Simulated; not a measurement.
**Single-point calculation of Nb2NF2**

- system: Nb2NF2 (slab, 5 atoms in the cell)
- method: DFT PBE+D3(BJ), scalar-relativistic, plane waves, PAW, no spin polarisation

Figures and captions count atoms from 1; the log counts them from 0 in places.

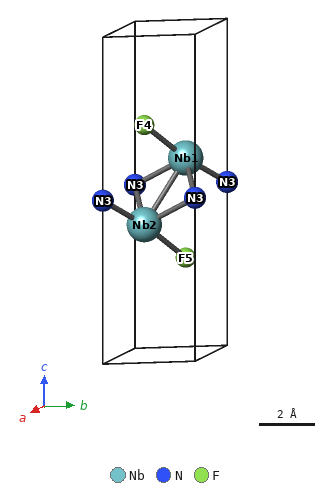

The structure as given in the input (ball-and-stick view of the cell of the calculation, with the vacuum cut short, seen slightly off an axis; atoms are numbered from 1 in the order of the input).

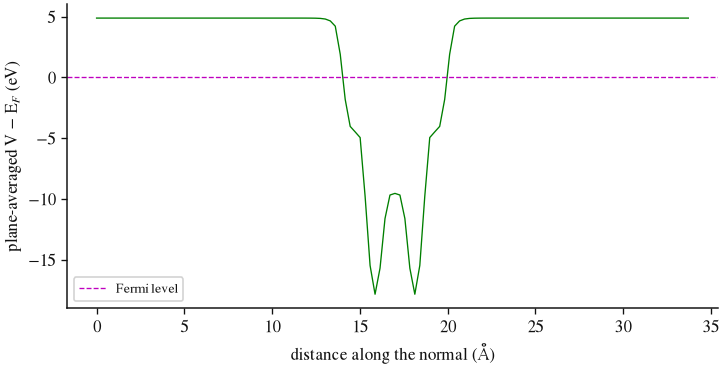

Plane average of the electrostatic potential energy of an electron across the cell, from the Fermi level. The vacuum level lies 4.88 eV above the Fermi level.

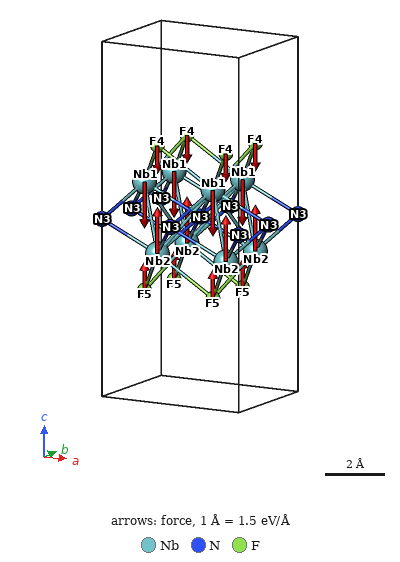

Forces on the atoms as red arrows (ball-and-stick view of the 2 × 2 repeat of the cell, with the vacuum cut short, seen slightly off an axis; atoms are numbered from 1 in the order of the input). The largest act on Nb1, Nb2 (2.41 eV/Å); F4, F5 (1.49 eV/Å). The geometry is not a stationary point of this energy.

The input and output of the run follow.

Input file:
```yaml
crystal:
  lattice:
    - [3.425, 0.0, 0.0]
    - [-1.7125, 2.966137008, 0.0]
    - [0.0, 0.0, 34.0]
  atoms:
    - { symbol: Nb, position: [0.3333333333, 0.6666666667, 0.5330517778] }
    - { symbol: Nb, position: [0.6666666667, 0.3333333333, 0.4669482222] }
    - { symbol: "N", position: [0.0, 0.0, 0.5] }
    - { symbol: F, position: [0.6666666667, 0.3333333333, 0.576] }
    - { symbol: F, position: [0.3333333333, 0.6666666667, 0.424] }
  periodic: [true, true, false]
basis:
  ecutwfc: 420
kpoints:
  mp_grid: { grid: [12, 12, 1] }
hamiltonian:
  xc: pbe
  dispersion: d3bj
scf:
  occupations: { method: gaussian, width: 0.1 }
output:
  forces: true
  stress: true
  eigenvalues: true
```

Command:
```bash
dft run input.yaml --threads 1 --pin off --max-ram 3072MiB --backend cpu --events-out ev --progress --plain --runs-dir out
```

The program's output:
```
Engine: dft, x86_64-unknown-linux-gnu
Pseudopotentials: kind: paw
Pseudopotential: Nb, paw, valence charge 13, recommended cutoff 420 eV (normal), Nb.paw
Pseudopotential: N, paw, valence charge 5, recommended cutoff 420 eV (normal), N.paw
Pseudopotential: F, paw, valence charge 7, recommended cutoff 420 eV (normal), F.paw
Functional definition: PBE
  parameter kappa = 0.804
  parameter beta = 0.06672455060314922
  exchange = pbe_x(kappa = kappa, mu = beta*pi^2/3)
  correlation = pbe_c(beta = beta)
Crystal: 5 atoms, lattice volume = 345.407 Å³
Basis set: ecut = 420 eV, 6737 PW (Γ), exchange–correlation on 48×48×480 points (8 copies of the dense FFT grid, shifted against one another)
Bands: 28, of which v1, the nominal top of the filled ones, is band 23 counted from 1 (22 counted from 0)
Symmetry: 12 space group operations
Space group: P-3m1 (ITA 164), of the structure as read, at distance tolerance 7.0e-5 Å
k-points: 19 of 144
Non-local potential: Nb, projectors of the file, l = 0: 3, l = 1: 2, l = 2: 2, l = 3: 1
Non-local potential: N, projectors of the file, l = 0: 2, l = 1: 2, l = 2: 1
Non-local potential: F, projectors of the file, l = 0: 2, l = 1: 2, l = 2: 1
PAW form: soft (Blöchl's): semilocal exchange-correlation on the pseudo side does not see the compensation charge
PAW one-centre angular grid: Nb, 590 points (default); XC on 64 Gauss nodes
PAW one-centre angular grid: N, 110 points (default); XC on 64 Gauss nodes
PAW one-centre angular grid: F, 110 points (default); XC on 64 Gauss nodes
Initial density: superposition of atomic densities (neutral atoms: chi_scale 0, normalization atom), corrected by the library's trained network
Initial wavefunctions: pseudopotential atomic-orbital guess
Functional: x = pbe(κ = 0.804, μ = 0.2195149727645171), c = pbe(β = 0.06672455060314922)
SCF iter   1: F=—  HF=-11108.347985 eV  |F-HF|=—  |Δ(HF+E_count)|=         —  Δρ=4.32e-3  dr2=4.44e-2  ethr=1.77e-3  ⟨swp⟩=11.5  Hψ=3673  notcnv=0
preconditioner: auto → LDOS  [metal: Δε(μ)=0.066 eV  Ē_g=7.064 eV  σ=0.100 eV  W_gap=0.36  n_scr=20 (ndim 8)  ℏωp=10.0 eV  f_vac=0.776  D(μ)=1.65/eV (n_scr^D=10)  β→1.0]
SCF iter   2: F=—  HF=-11108.344199 eV  |F-HF|=—  |Δ(HF+E_count)|=   3.79e-3  Δρ=1.93e-3  dr2=9.80e-3  ethr=9.86e-5  ⟨swp⟩=3.0  Hψ=1453  notcnv=0  defer=11
SCF iter   3: F=—  HF=-11108.341526 eV  |F-HF|=—  |Δ(HF+E_count)|=   2.67e-3  Δρ=3.20e-4  dr2=3.47e-4  ethr=2.18e-5  ⟨swp⟩=2.9  Hψ=1086  notcnv=0  defer=11
SCF iter   4: F=—  HF=-11108.341501 eV  |F-HF|=—  |Δ(HF+E_count)|=   2.41e-5  Δρ=9.11e-5  dr2=2.22e-5  ethr=7.70e-7  ⟨swp⟩=3.4  Hψ=1211  notcnv=0  defer=11
SCF iter   5: F=—  HF=-11108.341399 eV  |F-HF|=—  |Δ(HF+E_count)|=   1.02e-4  Δρ=1.63e-5  dr2=5.78e-7  ethr=4.94e-8  ⟨swp⟩=3.3  Hψ=1159  notcnv=0  defer=11
SCF iter   6: F=—  HF=-11108.341401 eV  |F-HF|=—  |Δ(HF+E_count)|=   1.55e-6  Δρ=9.34e-6  dr2=2.02e-7  ethr=2.22e-10  ⟨swp⟩=16.3  Hψ=3911  notcnv=0
SCF iter   7: F=-11108.341401 eV  HF=-11108.341401 eV  |F-HF|=6.45e-8  |Δ(HF+E_count)|=   1.07e-7  Δρ=1.82e-6  dr2=6.40e-9  ethr=2.22e-10  ⟨swp⟩=6.0  Hψ=2184  notcnv=0
SCF 1 converged in 7 iterations: F = -11108.341401 eV  dr2 = 6.40e-9
  greatest PAW one-centre occupation: 0.998 electrons in one spin orbital (limit 2), on the Nb atom at site 1 (counted from 0), in its partial waves of l = 0
SCF converged after 7 iterations
Free energy (F): -11108.341401 eV
Harris-Foulkes:  -11108.341401 eV  (|F-HF|=6.45e-8)
Internal energy: -11108.333022 eV  (E = F + TS)
E sigma→0 (E₀):  -11108.337211 eV
Entropy (-TS):   -0.008379 eV (-1.676 meV/atom)
Fermi energy:    -4.881462 eV
--- Per-component energies (eV) ---
  E_band       = -1083.880656
  E_kinetic    = 1313.237499
  E_local      = -120249.769659  (includes V_loc(G=0)·N_el)
  E_nonlocal   = 431.614326
  E_hartree    = 59240.693060
  E_xc         = -564.018533
  E_vxc        = -697.841640  (∫ρ·V_xc dr)
  E_paw        = -6672.728453  (= ΣΔE_a)
  E_vpaw       = -362.514029  (= ΣTr[D̂ρ^β])
  E_aug_tail   = 0.004195  (compensation charges beyond the density's cutoff)
  E_ewald      = 55393.636851
  E_disp       = -1.002308  (pairwise vdW)
  E_smearing   = -0.008379  (= −TS)
  E_closure    = -0.000000  (closes the sum)
  Σ components = -11108.341401   (vs F -11108.341401, Δ=0.00e0)
--- Forces (eV/Å), atoms counted from 1 ---
  atom   1  Nb    -0.00000000     0.00000000    -2.41231905
  atom   2  Nb     0.00000000    -0.00000000     2.41231905
  atom   3  N      0.00000000     0.00000000     0.00000000
  atom   4  F     -0.00000000    -0.00000000    -1.48697499
  atom   5  F      0.00000000     0.00000000     1.48697499
  max |Σ_I F_I| component: 4.63e-18 eV/Å
--- 2D stress c σ (N/m, compression-positive) ---
      -17.836849       0.000000       0.000000
        0.000000     -17.836849       0.000000
        0.000000       0.000000       0.000000
  P = ½ c Tr σ = -17.8368 N/m
--- Band table (eV; the first three rows and the last of 19) ---
  k-point 0: bands = ["-61.4270", "-61.3330", "-37.7341", "-37.3543", "-37.3543", "-37.2465", "-37.2465", "-37.2237", "-29.3643", "-29.3477", "-20.9304", "-12.5073", "-11.5663", "-11.5663", "-11.1375", "-10.8502", "-10.8502", "-10.0598", "-10.0598", "-10.0282", "-6.6126", "-6.6126", "-5.3649", "-4.5902", "-4.2515", "-4.2515", "-4.0669", "-3.8790"]
  k-point 1: bands = ["-61.4240", "-61.3328", "-37.7277", "-37.3879", "-37.3630", "-37.2622", "-37.2464", "-37.2131", "-29.3581", "-29.3437", "-20.9105", "-12.4106", "-11.6781", "-11.5250", "-11.0231", "-10.9399", "-10.8563", "-10.1881", "-10.1061", "-10.0143", "-6.7464", "-6.5083", "-5.3851", "-4.5928", "-4.2602", "-4.1849", "-4.0020", "-3.7666"]
  k-point 2: bands = ["-61.4153", "-61.3324", "-37.7124", "-37.4640", "-37.3854", "-37.3015", "-37.2476", "-37.2009", "-29.3422", "-29.3330", "-20.8574", "-12.1670", "-11.7980", "-11.4211", "-11.1430", "-10.9711", "-10.8771", "-10.3895", "-10.2109", "-10.0253", "-7.0504", "-6.2156", "-5.4474", "-4.6978", "-4.2113", "-4.0128", "-3.7377", "-3.5269"]
  k-point 18: bands = ["-61.3523", "-61.3523", "-37.6525", "-37.6418", "-37.6418", "-37.3706", "-37.2631", "-37.2631", "-29.2811", "-29.2811", "-20.6298", "-11.5391", "-11.5391", "-11.5113", "-11.4844", "-11.0864", "-11.0864", "-10.7011", "-10.7011", "-10.2465", "-6.0587", "-6.0487", "-6.0487", "-3.7938", "-3.7938", "-3.7208", "-2.6797", "-2.6797"]
```

Key numbers:

```tsv
quantity	value
outcome	converged
electrons treated	45
free energy	−11108.3414 eV
work function, top face	4.88 eV
work function, bottom face	4.88 eV
Fermi energy	−4.881 eV
gap on the k-point mesh	none (metallic)
work function (upper face)	4.88 eV
largest force (length of the vector)	2.412 eV/Å
hardware	1 thread of Intel Xeon @ 2.50GHz (Skylake/Cascade Lake), 64 GiB of memory available, shared host
wall time	12 s
peak memory	0.61 GiB
```

The cell holds an odd number of electrons but the run has no spin polarisation, so it comes out as a metal.
